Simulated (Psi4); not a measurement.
# C4H6 (cyclobutene): CCSD/def2-SVP

Aim: the vertical ionisation energy of C4H6 (cyclobutene) at CCSD/def2-SVP, from 2 runs. Input form: a Python script.

The calculation is run with Psi4 1.11.

**1. Starting point**

C4H6 has 10 atoms, charge 0, and is taken as a singlet. SMILES: `C1=CCC1`. Geometry: relaxed at PBE0-D4/def2-TZVP.

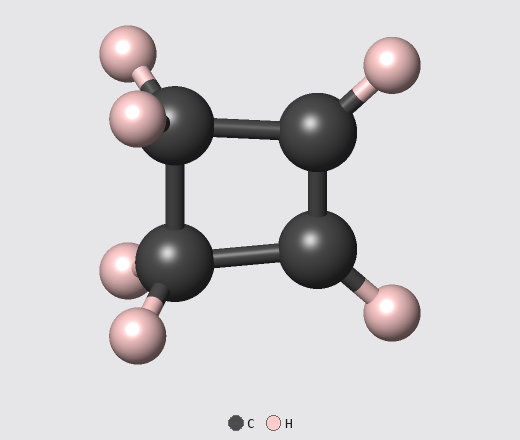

Viewed from a chosen angle; carbon dark grey, hydrogen pink.

**2. The energy at CCSD/def2-SVP**

c4h6.py

```python
import psi4

psi4.set_memory(1600000000)
psi4.set_num_threads(1)
psi4.set_output_file('run.log', False)

molecule = psi4.geometry("""
0 1
C
C 1 1.333982
C 2 1.507674 1 94.26591
C 1 1.507607 2 94.26845 3 0.00118
H 1 1.084159 2 133.51316 3 179.99815
H 2 1.08414 1 133.51628 5 -0.00824
H 3 1.093406 2 115.83891 6 64.45008
H 3 1.093513 7 108.57941 2 132.35043
H 4 1.093439 1 115.84018 5 64.44595
H 4 1.093532 9 108.5793 1 132.35309
units angstrom
symmetry c1
""")

psi4.set_options({
    'basis': 'def2-SVP',
    'reference': 'rhf',
    'puream': True,
    'e_convergence': 1e-09,
    'd_convergence': 1e-08,
    'scf_type': 'pk',
    'num_frozen_docc': 4,
})

e = psi4.energy('ccsd')
print(f'total energy {e:.8f} hartree = {e * 27.211386:.5f} eV')
```

Launch:

```sh
$ python c4h6.py
```

run.log:

```text
h
    h
    h

    -----------------------------------------------------------------------

    Memory:     1.5 GiB
    Threads:    1
                ecpint, einsums, f̶o̶r̶t̶e̶, gauxc, gcp, g̶d̶m̶a̶, geometric, g̶p̶u̶_̶d̶f̶c̶c̶,
                i̶n̶t̶e̶g̶r̶a̶t̶o̶r̶x̶x̶, i̶p̶i̶, libefp, m̶d̶i̶, m̶p̶2̶d̶, m̶r̶c̶c̶, ooo,
                o̶p̶e̶n̶f̶e̶r̶m̶i̶o̶n̶p̶s̶i̶4̶, pcmsolver, p̶s̶i̶4̶f̶o̶c̶k̶c̶i̶, p̶s̶i̶x̶a̶s̶,
                p̶y̶e̶i̶n̶s̶u̶m̶s̶, r̶e̶s̶p̶, s̶i̶m̶i̶n̶t̶, s̶n̶s̶m̶p̶2̶,
                v̶2̶r̶d̶m̶_̶c̶a̶s̶s̶c̶f̶

   => Loading Basis Set <=

    Name: DEF2-SVP
    Role: ORBITAL
    Keyword: BASIS

         ---------------------------------------------------------
                                   SCF
                              RHF Reference
                        1 Threads,   1525 MiB Core
         ---------------------------------------------------------

  ==> Geometry <==

    Molecular point group: c1
    Full point group: C1

    Geometry (in Angstrom), charge = 0, multiplicity = 1:

[... 85 lines left out ...]
                        Total Energy        Delta E     RMS |[F,P]|
[... 3 lines left out ...]
   @RHF iter   2:  -154.76976698666843   -7.93326e-02   2.05580e-03 DIIS/ADIIS
[... 2 lines left out ...]
   @RHF iter   5:  -154.78749247886492   -2.71363e-05   1.71853e-05 DIIS
[... 2 lines left out ...]
   @RHF iter   8:  -154.78749461826143   -5.36062e-09   1.26934e-07 DIIS
[... 2 lines left out ...]
  Energy and wave function converged.
[... 32 lines left out ...]
    Nuclear Repulsion Energy =            113.6949459502272077
[... 2 lines left out ...]
    Total Energy =                       -154.7874946184291218
[... 16 lines left out ...]
 Dipole Z            :          0.0000305           -0.0000179            0.0000126
[... 93 lines left out ...]
	Nuclear Rep. energy          =    113.69494595022721
[... 2 lines left out ...]
	Two-electron energy          =     72.12277513573612
[... 21 lines left out ...]
    E_Convergence   =     1.0e-09
[... 28 lines left out ...]
    Iterations converged.

    Largest TIA Amplitudes:
             10  16         0.0253063968
             10  34         0.0102000129
              7   0         0.0099571163
              6  38        -0.0069567737
             10  14         0.0068712168
              5  26         0.0064563833
              7  25         0.0061974704
              9  41         0.0051740010
              8  17        -0.0051094292
              8  42        -0.0047092336

    Largest TIjAb Amplitudes:
     10  10   0   0        -0.1211771449
     10  10   0  18        -0.0388909689
     10  10  18   0        -0.0388909689
      8   8   8   8        -0.0293234957
      5  10   0   0        -0.0283357300
     10   5   0   0        -0.0283357300
     10  10  18  18        -0.0212804343
     10  10  16  16        -0.0209562079
      7   7  14  14        -0.0196393017
      7   7  25  25        -0.0192976945

    SCF energy       (wfn)                    = -154.787494618429122
    Reference energy (file100)                = -154.787494618430003

    Opposite-spin MP2 correlation energy      =   -0.414173238845342
    Same-spin MP2 correlation energy          =   -0.127781755727708
    Singles MP2 correlation energy            =   -0.000000000000000
    MP2 correlation energy                    =   -0.541954994573050
      * MP2 total energy                      = -155.329449613003050

    Opposite-spin CCSD correlation energy     =   -0.468399508005303
    Same-spin CCSD correlation energy         =   -0.116235835293462
    Singles CCSD correlation energy           =    0.000000000000000
    CCSD correlation energy                   =   -0.584635343298765
      * CCSD total energy                     = -155.372129961728774
```

Standard output:

```text
total energy -155.37212996 hartree = -4227.89100 eV
```

It took 24 s on 1 thread of Intel Xeon Platinum 8488C (Sapphire Rapids), shared host; peak memory 0.58 GiB.

**3. The doublet cation at the same level**

c4h6.py

```python
import psi4

psi4.set_memory(1600000000)
psi4.set_num_threads(1)
psi4.set_output_file('c4h6.out', False)

geom = psi4.geometry("""
1 2
C     -0.330000     1.010500    -0.386400
C     -1.095000     0.121800     0.249600
C      0.015700    -0.884200     0.415100
C      0.909300     0.154000    -0.327900
H     -0.516400     1.994800    -0.800900
H     -2.137500     0.111500     0.547000
H     -0.118800    -1.833400    -0.110700
H      0.317500    -1.095900     1.444600
H      1.737300     0.553600     0.264000
H      1.301000    -0.184000    -1.291300
symmetry c1
no_reorient
no_com
""")

psi4.set_options({
    'basis': 'def2-SVP',
    'reference': 'uhf',
    'puream': True,
    'e_convergence': 1e-09,
    'd_convergence': 1e-08,
    'scf_type': 'pk',
    'num_frozen_docc': 4,
    'maxiter': 200,
})

e_tot, wfn = psi4.energy('ccsd', return_wfn=True)
print('E =', round(e_tot, 9))
for k, v in sorted(psi4.core.scalar_variables().items()):
    print(f'{k:45s} {v:18.10f}')
```

Launch:

```sh
$ python c4h6.py
```

c4h6.out, shortened:

```text
[...]
  Running in c1 symmetry.
[...]
  Nuclear repulsion =  113.694935757934658
[...]
   @UHF iter   4:  -154.48423357004006   -2.28592e-03   1.50470e-04 ADIIS/DIIS
[...]
   @UHF iter  12:  -154.48466906955468   -1.10276e-11   9.61140e-09 DIIS
[...]
   @S^2 Observed:                7.558530009E-01
[...]
  @UHF Final Energy:  -154.48466906955468
[...]
      * MP2 total energy                      = -154.972962722859080
[...]
      * CCSD total energy                     = -155.023233412191473
```

On the terminal:

```text
E = -155.023233412
CC D1 DIAGNOSTIC                                    0.0000000000
CC D2 DIAGNOSTIC                                    0.0000000000
CC NEW D1 DIAGNOSTIC                                0.0000000000
CC T1 DIAGNOSTIC                                    0.0219739954
CCSD CORRELATION ENERGY                            -0.5385643426
CCSD DOUBLES ENERGY                                -0.5385643426
CCSD ITERATIONS                                    18.0000000000
CCSD OPPOSITE-SPIN CORRELATION ENERGY              -0.4304145069
CCSD SAME-SPIN CORRELATION ENERGY                  -0.1081498357
CCSD SINGLES ENERGY                                 0.0000000000
CCSD TOTAL ENERGY                                -155.0232334122
CURRENT CORRELATION ENERGY                         -0.5385643426
CURRENT ENERGY                                   -155.0232334122
CURRENT REFERENCE ENERGY                         -154.4846690696
DD SOLVATION ENERGY                                 0.0000000000
HF KINETIC ENERGY                                 154.0086545616
HF POTENTIAL ENERGY                              -308.4933236311
HF TOTAL ENERGY                                  -154.4846690696
HF VIRIAL RATIO                                     2.0030908296
MP2 CORRELATION ENERGY                             -0.4882936533
MP2 DOUBLES ENERGY                                 -0.4882936533
MP2 OPPOSITE-SPIN CORRELATION ENERGY               -0.3751110667
MP2 SAME-SPIN CORRELATION ENERGY                   -0.1131825866
MP2 SINGLES ENERGY                                 -0.0000000000
MP2 TOTAL ENERGY                                 -154.9729627229
NUCLEAR REPULSION ENERGY                          113.6949357579
ONE-ELECTRON ENERGY                              -424.7980679938
PCM POLARIZATION ENERGY                             0.0000000000
PE ENERGY                                           0.0000000000
SCF ITERATION ENERGY                             -154.4846690696
SCF ITERATIONS                                     12.0000000000
SCF TOTAL ENERGY                                 -154.4846690696
TWO-ELECTRON ENERGY                               156.6184631663
```

It took 63 s on 1 thread of Intel Xeon Platinum 8488C (Sapphire Rapids), shared host; peak memory 0.61 GiB.

**4. What came out**

At CCSD/def2-SVP, 4 core orbitals frozen:

| quantity | value |
| --- | --- |
| singlet C4H6: total energy | -155.37213 Eh |
| singlet C4H6: HOMO energy (Hartree–Fock orbitals) | -9.59 eV |
| singlet C4H6: LUMO energy (Hartree–Fock orbitals) | 4.75 eV |
| singlet C4H6: HOMO–LUMO gap (Hartree–Fock orbitals) | 14.34 eV |
| singlet C4H6: correlation energy (4 core orbitals frozen) | -584.6 mEh |
| singlet C4H6: T1 diagnostic | 0.009 |
| doublet cation: total energy | -155.02323 Eh |
| doublet cation: HOMO energy (Hartree–Fock orbitals) (highest over α and β) | -18.46 eV |
| doublet cation: LUMO energy (Hartree–Fock orbitals) (lowest over α and β) | -6.95 eV |
| doublet cation: correlation energy (4 core orbitals frozen) | -538.6 mEh |
| doublet cation: ⟨S²⟩ | 0.756 |
| doublet cation: T1 diagnostic | 0.022 |
| vertical ionisation energy (to the doublet cation) | 9.494 eV |

The vertical ionisation energy comes to 9.49 eV (916 kJ/mol).
